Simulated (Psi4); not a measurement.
## Single-point calculation of BSiH$_{4}$ClO$_{2}$

The run: single-point calculation of BSiH$_{4}$ClO$_{2}$, SMILES OB(Cl)O[SiH3]. Method and program: PBE0/cc-pVDZ, RKS (Psi4 1.11).

The geometry comes from this level: PBE0-D4/def2-TZVP.

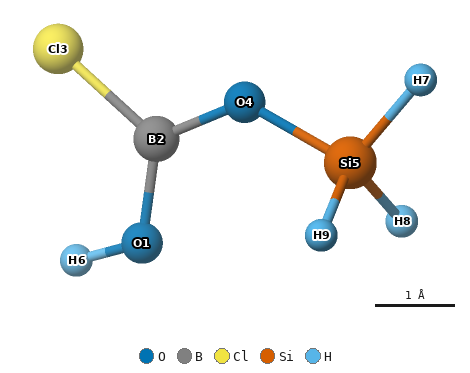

Fig. 1: The structure (ball-and-stick view, seen at a tilt; atoms are numbered from 1 in the order of the input). Bond lengths as drawn: B–Cl 1.78 Å, B–O 1.34 to 1.36 Å, H–O 0.96 Å, H–Si 1.48 Å and O–Si 1.66 Å.

## Key numbers

- outcome: converged
- total energy: −927.114804 hartree
- basis functions: 98
- HOMO: −8.92 eV
- LUMO: 0.52 eV
- dipole moment: 1.60 D
- hardware: 1 thread of Intel Xeon @ 2.90GHz (Ice Lake), 64 GiB of memory available, shared host
- wall time: 9 s
- peak memory: 0.71 GiB

## The input (job.dat)
```
memory 1.6 GB

molecule mol {
  0 1
  O     -1.488800     0.491100     0.723100
  B     -0.230000     0.993200     0.686000
  Cl     0.150700     2.510600     1.524900
  O      0.744500     0.354700     0.017900
  Si     0.741000    -1.054400    -0.858000
  H     -2.103900     1.027600     1.228100
  H      2.126200    -1.243000    -1.344100
  H     -0.193300    -0.936400    -2.003700
  H      0.342200    -2.189700     0.008800
  symmetry c1
}

set {
  basis    cc-pVDZ
  scf_type df
  guess    sap
}

energy("pbe0")
print_variables()
```

Run as:
```bash
psi4 job.dat job.out -n 1
```

## The program's output
```
Psi4 1.11 release

   => Loading Basis Set <=

    Name: CC-PVDZ
    Role: ORBITAL
    Keyword: BASIS

         ---------------------------------------------------------
                                   SCF
                              RKS Reference
                        1 Threads,   1525 MiB Core
         ---------------------------------------------------------

  ==> Geometry <==

    Molecular point group: c1
    Full point group: C1

    Geometry (in Angstrom), charge = 0, multiplicity = 1:

       Center              X                  Y                   Z               Mass
    ------------   -----------------  -----------------  -----------------  -----------------
         O           -1.595514831342    -0.230776311989     0.299399309040    15.994914619570
         B           -0.336714831342     0.271323688011     0.262299309040    11.009305360000
         CL           0.043985168658     1.788723688011     1.101199309040    34.968852682000
         O            0.637785168658    -0.367176311989    -0.405800690960    15.994914619570
         SI           0.634285168658    -1.776276311989    -1.281700690960    27.976926534650
         H           -2.210614831342     0.305723688011     0.804399309040     1.007825032230
         H            2.019485168658    -1.964876311989    -1.767800690960     1.007825032230
         H           -0.300014831342    -1.658276311989    -2.427400690960     1.007825032230
         H            0.235485168658    -2.911576311989    -0.414900690960     1.007825032230

  Running in c1 symmetry.

  Rotational constants: A =      0.25538  B =      0.05135  C =      0.04341 [cm^-1]
  Rotational constants: A =   7655.98107  B =   1539.28593  C =   1301.25709 [MHz]
  Nuclear repulsion =  265.838890842442993

  Charge       = 0
  Multiplicity = 1
  Electrons    = 56
  Nalpha       = 28
  Nbeta        = 28

  ==> Algorithm <==

  SCF Algorithm Type is DF.
  DIIS enabled.
  MOM disabled.
  Fractional occupation disabled.
  Guess Type is SAP.
  Energy threshold   = 1.00e-06
  Density threshold  = 1.00e-06
  Integral threshold = 1.00e-12

  ==> Primary Basis <==

  Basis Set: CC-PVDZ
    Blend: CC-PVDZ
    Number of shells: 46
    Number of basis functions: 98
    Number of Cartesian functions: 103
    Spherical Harmonics?: true
    Max angular momentum: 2

  ==> DFT Potential <==

   => LibXC <=

    Version 7.1.2

   => Composite Functional: PBE0 <=

    PBE0 Hyb-GGA Exchange-Correlation Functional

    Deriv               =              1
    GGA                 =           TRUE
    Meta                =          FALSE

    Exchange Hybrid     =           TRUE
    MP2 Hybrid          =          FALSE

   => Exchange Functionals <=

    0.7500   Perdew, Burke & Ernzerhof

   => Exact (HF) Exchange <=

    0.2500               HF

   => Correlation Functionals <=

    1.0000   Perdew, Burke & Ernzerhof

   => LibXC Density Thresholds  <==

    XC_HYB_GGA_XC_PBEH:  1.00E-15

   => Molecular Quadrature <=

    Radial Scheme          =       TREUTLER
    Pruning Scheme         =           NONE
    Nuclear Scheme         =       TREUTLER

    Blocking Scheme        =         OCTREE
    BS radius alpha        =              1
    Pruning alpha          =              1
    Radial Points          =             75
    Spherical Points       =            302
    Total Points           =         192783
    Total Blocks           =           1493
    Max Points             =            256
    Max Functions          =             98
    Weights Tolerance      =       1.00E-15

   => Loading Basis Set <=

    Name: (CC-PVDZ AUX)
    Role: JKFIT
    Keyword: DF_BASIS_SCF

  ==> Integral Setup <==

  DFHelper Memory: AOs need 0.041 GiB; user supplied 0.681 GiB.
  SCF_SUBTYPE=INCORE selected. In-core MEM_DF algorithm will be used.
  Using in-core AOs.

  ==> MemDFJK: Density-Fitted J/K Matrices <==

    J tasked:                   Yes
    K tasked:                   Yes
    wK tasked:                   No
    Memory [MiB]:               697
    Algorithm:                 Core
    Schwarz Cutoff:           1E-12
    Mask sparsity (%):       1.4369
    Fitting Condition:        1E-10

   => Auxiliary Basis Set <=

  Basis Set: (CC-PVDZ AUX)
    Blend: CC-PVDZ-JKFIT
    Number of shells: 180
    Number of basis functions: 526
    Number of Cartesian functions: 603
    Spherical Harmonics?: true
    Max angular momentum: 3

  Cached 100.0% of DFT collocation blocks in 0.436 [GiB].

  Minimum eigenvalue in the overlap matrix is 9.6319526465E-03.
  Reciprocal condition number of the overlap matrix is 2.2285377485E-03.
    Using symmetric orthogonalization.

  ==> Pre-Iterations <==

  ==> SAP guess <==

   => Molecular Quadrature <=

    Radial Scheme          =       TREUTLER
    Pruning Scheme         =           NONE
    Nuclear Scheme         =       TREUTLER

    Blocking Scheme        =         OCTREE
    BS radius alpha        =              1
    Pruning alpha          =              1
    Radial Points          =             75
    Spherical Points       =            302
    Total Points           =         192782
    Total Blocks           =           1493
    Max Points             =            256
    Max Functions          =             98
    Weights Tolerance      =       1.00E-15

   -------------------------------------------------------
    Irrep   Nso     Nmo     Nalpha   Nbeta   Ndocc  Nsocc
   -------------------------------------------------------
     A         98      98      28      28      28       0
   -------------------------------------------------------
    Total      98      98      28      28      28       0
   -------------------------------------------------------

  ==> Iterations <==

                           Total Energy        Delta E     RMS |[F,P]|

   @DF-RKS iter   1:  -924.22722523351308   -9.24227e+02   2.29627e-02 ADIIS/DIIS
   @DF-RKS iter   2:  -909.25453502826622    1.49727e+01   5.22019e-02 ADIIS/DIIS
   @DF-RKS iter   3:  -926.69974533650498   -1.74452e+01   8.66630e-03 ADIIS/DIIS
   @DF-RKS iter   4:  -927.00742654315479   -3.07681e-01   5.27313e-03 ADIIS/DIIS
   @DF-RKS iter   5:  -927.10635094768031   -9.89244e-02   1.38411e-03 ADIIS/DIIS
   @DF-RKS iter   6:  -927.11302053702070   -6.66959e-03   6.96407e-04 ADIIS/DIIS
   @DF-RKS iter   7:  -927.11475872480639   -1.73819e-03   1.01378e-04 ADIIS/DIIS
   @DF-RKS iter   8:  -927.11480329836513   -4.45736e-05   1.17000e-05 DIIS
   @DF-RKS iter   9:  -927.11480400569485   -7.07330e-07   2.02838e-06 DIIS
   @DF-RKS iter  10:  -927.11480402368034   -1.79855e-08   5.79504e-07 DIIS
  Energy and wave function converged.

  ==> Post-Iterations <==

   Electrons on quadrature grid:
      Ntotal   =   56.0000036557 ; deviation = 3.656e-06

    Orbital Energies [Eh]
    ---------------------

    Doubly Occupied:

       1A   -101.706769     2A    -66.299405     3A    -19.250097
       4A    -19.235751     5A     -9.524157     6A     -7.256336
       7A     -7.250822     8A     -7.249783     9A     -6.885184
      10A     -5.368132    11A     -3.704176    12A     -3.700680
      13A     -3.700638    14A     -1.087783    15A     -1.050672
      16A     -0.850661    17A     -0.623920    18A     -0.587871
      19A     -0.492786    20A     -0.480582    21A     -0.449721
      22A     -0.416036    23A     -0.385925    24A     -0.384418
      25A     -0.343391    26A     -0.342733    27A     -0.331018
      28A     -0.327934

    Virtual:

      29A      0.019059    30A      0.034001    31A      0.065641
      32A      0.086777    33A      0.091597    34A      0.091878
      35A      0.129381    36A      0.229327    37A      0.240677
      38A      0.260383    39A      0.267003    40A      0.284425
      41A      0.291648    42A      0.351367    43A      0.370931
      44A      0.391989    45A      0.406841    46A      0.448059
      47A      0.449779    48A      0.477369    49A      0.501462
      50A      0.557644    51A      0.568485    52A      0.587436
      53A      0.615793    54A      0.651865    55A      0.689273
      56A      0.696756    57A      0.726975    58A      0.798902
      59A      0.841790    60A      0.854569    61A      0.873155
      62A      0.911179    63A      0.918783    64A      0.983901
      65A      0.986101    66A      1.022758    67A      1.054444
      68A      1.089846    69A      1.141739    70A      1.232663
      71A      1.238234    72A      1.282361    73A      1.304700
      74A      1.361062    75A      1.376973    76A      1.454388
      77A      1.455102    78A      1.505402    79A      1.589336
      80A      1.643842    81A      1.709576    82A      1.782516
      83A      1.859770    84A      1.913642    85A      1.977994
      86A      1.987780    87A      2.058078    88A      2.149596
      89A      2.664394    90A      2.741872    91A      2.749167
      92A      2.911784    93A      2.947764    94A      3.007188
      95A      3.100696    96A      3.236145    97A      3.294543
      98A      3.686625

    Final Occupation by Irrep:
              A
    DOCC [    28 ]
    NA   [    28 ]
    NB   [    28 ]

  @DF-RKS Final Energy:  -927.11480402368034

   => Energetics <=

    Nuclear Repulsion Energy =            265.8388908424429928
    One-Electron Energy =               -1808.9347031841682565
    Two-Electron Energy =                 670.1225241988472590
    DFT Exchange-Correlation Energy =     -54.1415158808021602
    Empirical Dispersion Energy =           0.0000000000000000
    VV10 Nonlocal Energy =                  0.0000000000000000
    Total Energy =                       -927.1148040236803354

Computation Completed

Properties will be evaluated at   0.000000,   0.000000,   0.000000 [a0]

Properties computed using the SCF density matrix

 Multipole Moments:

 ------------------------------------------------------------------------------------
     Multipole            Electronic (a.u.)      Nuclear  (a.u.)        Total (a.u.)
 ------------------------------------------------------------------------------------

 L = 1.  Multiply by 2.5417464519 to convert [e a0] to [Debye]
 Dipole X            :         -0.5763411            0.0503979           -0.5259431
 Dipole Y            :          7.4355103           -7.7773067           -0.3417964
 Dipole Z            :          4.7880836           -4.8544016           -0.0663180
 Magnitude           :                                                    0.6307448

 ------------------------------------------------------------------------------------

	total time  =          7 seconds =       0.12 minutes

  Variable Map:
  ----------------------------------------------------------------------------
  "CURRENT ENERGY"              =>    -927.114804023680
  "CURRENT REFERENCE ENERGY"    =>    -927.114804023680
  "DD SOLVATION ENERGY"         =>       0.000000000000
  "DFT FUNCTIONAL TOTAL ENERGY" =>    -927.114804023680
  "DFT TOTAL ENERGY"            =>    -927.114804023680
  "DFT VV10 ENERGY"             =>       0.000000000000
  "DFT XC ENERGY"               =>     -54.141515880802
  "GRID ELECTRONS ALPHA"        =>      28.000001827858
  "GRID ELECTRONS BETA"         =>      28.000001827858
  "GRID ELECTRONS TOTAL"        =>      56.000003655715
  "NUCLEAR REPULSION ENERGY"    =>     265.838890842443
  "ONE-ELECTRON ENERGY"         =>   -1808.934703184168
  "PCM POLARIZATION ENERGY"     =>       0.000000000000
  "PE ENERGY"                   =>       0.000000000000
  "SCF ITERATION ENERGY"        =>    -927.114804023680
  "SCF ITERATIONS"              =>      10.000000000000
  "SCF TOTAL ENERGY"            =>    -927.114804023680
  "TWO-ELECTRON ENERGY"         =>     670.122524198847
  "XC GRID RADIAL POINTS"       =>      75.000000000000
  "XC GRID SPHERICAL POINTS"    =>     302.000000000000
  "XC GRID TOTAL POINTS"        =>  192782.000000000000

  Array Variable Map:
  ----------------------------------------------------------------------------
  "CURRENT DIPOLE"              =>      -0.525943120313 ... -0.066317978250 1 by 3
  "SCF DIPOLE"                  =>      -0.525943120313 ... -0.066317978250 1 by 3
  "SCF TOTAL ENERGIES"          =>    -924.227225233513 ... -927.114804023680 1 by 10

    Psi4 run time: 0:00:07.60
```

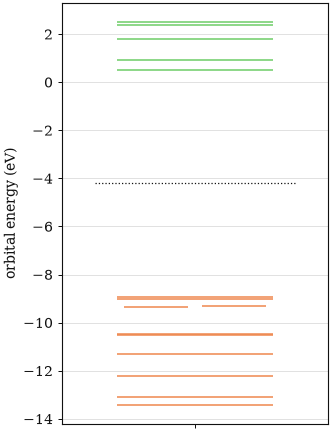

Fig. 2: Orbital energies near the frontier; the dotted line parts filled from empty levels, and levels within 0.02 eV of each other stand side by side. Highest filled −8.92 eV, lowest empty 0.52 eV, 9.44 eV apart.
